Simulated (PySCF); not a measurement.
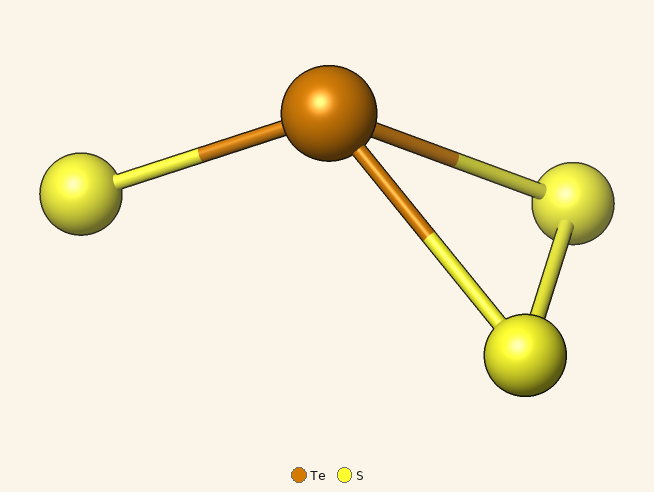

A ball-and-stick model of a molecule. Every bond is drawn as one stick, whatever its order.

The computed structure is the end point of a PBE0/def2-SVP with core potentials optimisation.

What is the molecular formula?

TeS₃, 4 atoms: 1 tellurium and 3 sulfur.

How many bonds of each kind are drawn?

3 S–Te, 1 S–S. Sticks follow a distance rule.

Which point group does it belong to?

Cs.

How many sets of symmetry-equivalent atoms are there?

3: 1 Te, 2 S, 1 S.

Time and hardware: the run behind this (4 atoms in its input) needed 85 s (wall time) on 4 threads (processor not recorded).
